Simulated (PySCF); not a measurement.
**One shape, several levels: C2HN (SMILES [CH]C#N)**

Wanted: a comparison of 6 runs (U-r2SCAN/STO-3G, U-wB97X-V/STO-3G, UB3LYP/STO-3G, UM06-2X/STO-3G, UPBE/STO-3G, RPA@PBE/STO-3G) of C2HN. Input form: a Python script.

The calculation is run with PySCF 2.14.0.

## 1. The structure to begin with

C2HN: 4 atoms, total charge 0, spin state triplet. SMILES: `[CH]C#N`. The start is not the relaxed shape.

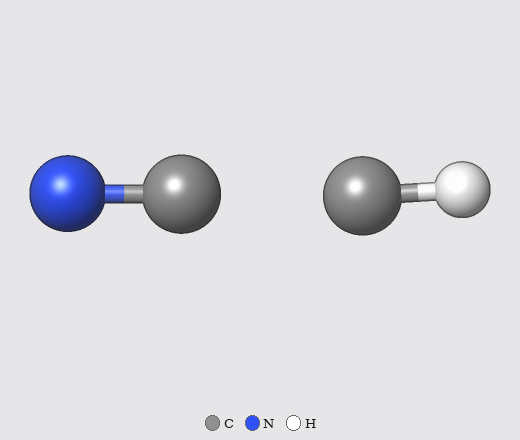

The structure, seen from a chosen angle (carbon grey, nitrogen blue, hydrogen white).

## 2. A single-point energy at U-r2SCAN/STO-3G (run 1)

job.py reads:

```python
from pyscf import gto, dft

mol = gto.M(
    atom='''
C    1.092571  -0.689933   0.211319
C   -0.512560   0.297740  -0.082980
N   -1.523420   0.914290  -0.264090
H    2.013491  -1.180533   0.331949
''',
    max_memory=1860,
    verbose=3,
    spin=2,
    basis='sto-3g',
    charge=0,
)

calc0 = dft.UKS(mol)
calc0.xc = 'r2scan'
calc0.grids.level = 5
calc0.conv_tol = 1e-10
calc0.kernel()
if not calc0.converged:
    calc0 = calc0.newton().run(calc0.mo_coeff, calc0.mo_occ)

e_final = calc0.e_tot
print('Final energy', e_final)
```

Started as:

```
$ OMP_NUM_THREADS=1 python job.py
```

Output:

```text
WARN: HOMO -0.102060896873629 >= LUMO -0.103367419050516

converged SCF energy = -129.54780843982  <S^2> = 2.0807115  2S+1 = 3.0533336
Final energy -129.54780843982033
```

Wall time 6.3 s (1 thread of Arm Neoverse V1, shared host); peak memory 0.2 GiB.

## 3. The energy at U-wB97X-V/STO-3G (run 2)

run.py reads:

```python
from pyscf import gto, dft

molecule = gto.M(
    atom='''
C      2.064660    -1.303784     0.399335
C     -0.968598     0.562647    -0.156809
N     -2.878847     1.727758    -0.499058
H      3.804947    -2.230884     0.627293
''',
    verbose=4,
    max_memory=1860,
    basis='sto-3g',
    spin=2,
    unit='bohr',
)

mf = dft.UKS(molecule, xc='wb97x-v')
mf.grids.level = 5
mf.conv_tol = 1e-10
mf.nlcgrids.level = 1
mf.kernel()
if not mf.converged:
    mf = mf.newton().run(mf.mo_coeff, mf.mo_occ)

etot = mf.e_tot
print('E = %.10f Eh' % etot)
```

Started as:

```
$ OMP_NUM_THREADS=1 python run.py
```

Output:

```text
PySCF version 2.14.0

[... 64 lines left out ...]
WARN: HOMO -0.0471037326517652 >= LUMO -0.0490650575683492
[... 66 lines left out ...]
converged SCF energy = -129.558522299282  <S^2> = 2.0507154  2S+1 = 3.0336219
E = -129.5585222993 Eh
```

Wall time 23 s (1 thread of Arm Neoverse V1, shared host); peak memory 0.19 GiB.

Run 3 isn't shown in full; the table further down has it.

## 4. A single-point energy at UM06-2X/STO-3G (run 4)

input.py reads:

```python
from pyscf import gto, dft

system = gto.Mole()
system.atom = '''
C      2.064660    -1.303784     0.399335
C     -0.968598     0.562647    -0.156809
N     -2.878847     1.727758    -0.499058
H      3.804947    -2.230884     0.627293
'''
system.unit = 'bohr'
system.max_memory = 1860
system.verbose = 3
system.basis = 'sto-3g'
system.spin = 2
system.build()

calc0 = dft.UKS(system, xc='m06-2x')
calc0.conv_tol = 1e-10
calc0.grids.level = 5
calc0.kernel()
if not calc0.converged:
    calc0 = calc0.newton().run(calc0.mo_coeff, calc0.mo_occ)

e_tot = calc0.e_tot
print(f'total energy: {e_tot:.8f} hartree')
```

Started as:

```
$ OMP_NUM_THREADS=1 python input.py
```

Output:

```text
WARN: HOMO -0.0600332859416657 >= LUMO -0.0619321113615979

converged SCF energy = -129.585819294333  <S^2> = 2.0678924  2S+1 = 3.0449252
total energy: -129.58581929 hartree
```

Wall time 6.9 s (1 thread of Arm Neoverse V1, shared host); peak memory 0.2 GiB.

Run 5 isn't shown in full; the table further down has it.

## 5. A single-point energy at RPA@PBE/STO-3G (run 6)

mol.xyz reads:

```xyz
4

C      1.092571    -0.689933     0.211319
C     -0.512560     0.297740    -0.082980
N     -1.523420     0.914290    -0.264090
H      2.013491    -1.180533     0.331949
```

job.py reads:

```python
from pyscf import gto, dft
from pyscf.gw.urpa import URPA

system = gto.Mole()
system.atom = 'mol.xyz'
system.basis = 'sto-3g'
system.spin = 2
system.max_memory = 1860
system.charge = 0
system.verbose = 3
system.build()

mf = dft.UKS(system)
mf.xc = 'pbe'
mf.conv_tol = 1e-10
mf.grids.level = 5
mf.kernel()
if not mf.converged:
    mf = mf.newton().run(mf.mo_coeff, mf.mo_occ)

rpa = URPA(mf, frozen=3)
rpa.kernel()
e_exx = mf.to_hf().energy_tot(mf.make_rdm1())
e_tot = e_exx + rpa.e_corr
print('E = %.10f Eh' % e_tot)
```

Started as:

```
$ OMP_NUM_THREADS=1 python job.py
```

Output:

```text
WARN: HOMO -0.103299576755763 >= LUMO -0.104386101084639

converged SCF energy = -129.442328449678  <S^2> = 2.0374218  2S+1 = 3.024845
E(URPA) = -129.154977988207  E_corr = -0.310437155282513  E_hf = -128.844540832925
E = -129.1515297280 Eh
```

Run time: 4.2 s. Hardware: 1 thread of Arm Neoverse V1, shared host; peak memory 0.19 GiB.

## 6. All runs side by side

```tsv
run	level	nlc grid	frozen core orbitals	energy (Eh)	dipole moment (D) of the reference	HOMO energy (eV)	LUMO energy (eV)	wall time
1	U-r2SCAN/STO-3G	–	–	-129.547808	2.78	-4.65	-1.43	6.3 s
2	U-wB97X-V/STO-3G	1	–	-129.558522	2.89	-8.03	2.17	23 s
3	UB3LYP/STO-3G	–	–	-129.589596	2.84	-5.28	-0.66	4.8 s
4	UM06-2X/STO-3G	–	–	-129.585819	2.96	-7.02	0.85	6.9 s
5	UPBE/STO-3G	–	–	-129.442329	2.73	-3.91	-1.47	3.9 s
6	RPA@PBE/STO-3G	–	3	-129.151530	2.73	-3.91	-1.47	4.2 s
```

## 7. Summary of results

```
                                                          quantity          value
                                               run 6: total energy  -129.15153 Eh
                      run 6: dipole moment (PBE Kohn–Sham density)         2.73 D
run 6: HOMO energy (PBE Kohn–Sham orbitals) (highest over α and β)       -3.91 eV
 run 6: LUMO energy (PBE Kohn–Sham orbitals) (lowest over α and β)       -1.47 eV
                           run 6: RPA correlation energy (valence)     -310.4 mEh
                                                       run 6: ⟨S²⟩          2.037
```

**Reading.** Among the runs that give it from their own density at one geometry, the dipole moment runs from 2.73 D (UPBE/STO-3G) to 2.96 D (UM06-2X/STO-3G). Totals of different functionals can't be ranked against each other. All runs together took 49 s, the longest 23 s.
